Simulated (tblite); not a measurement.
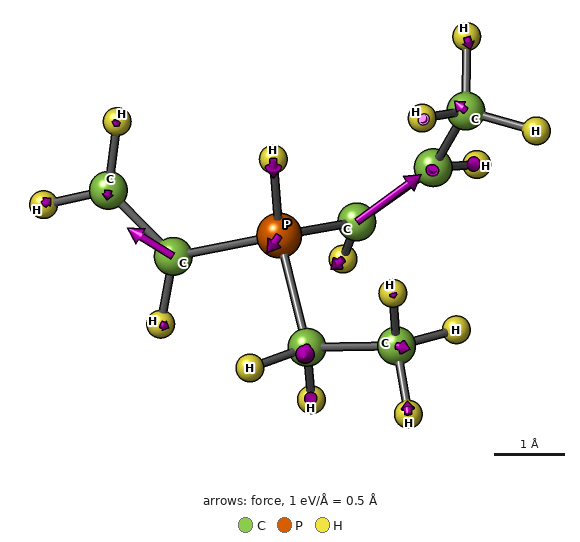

Starting geometry of C$_{7}$H$_{14}$P (charge +1) with the computed forces as purple arrows. Style: ball-and-stick. Shown at a tilt.

The calculation used GFN2-xTB geometry optimisation, gas phase (tblite 0.8.0). 

### Is this structure relaxed? If not, where do the atoms go?

It isn't relaxed: the largest force vector, on a C atom, is 2.34 eV/Å. The final displacements have little in common with the starting forces (cosine between the two patterns 0.15). After 107 geometry steps the energy has fallen by 29.3 kJ/mol. The largest move after the best rigid fit is that of an H atom, 0.65 Å. Largest moves by element: H 0.65 Å, C 0.28 Å, P 0.21 Å. Among the contacts that change: C–P 1.744 → 1.787 Å, H–P 1.406 → 1.378 Å, C–P 1.767 → 1.791 Å, C–P 1.800 → 1.824 Å. Bond angles that change, for instance: C–P–H 117.5° → 108.2°, C–P–C 105.0° → 111.6°, C–P–C 103.2° → 109.6°. Among other motions, groups turn about C–P by about 25°.
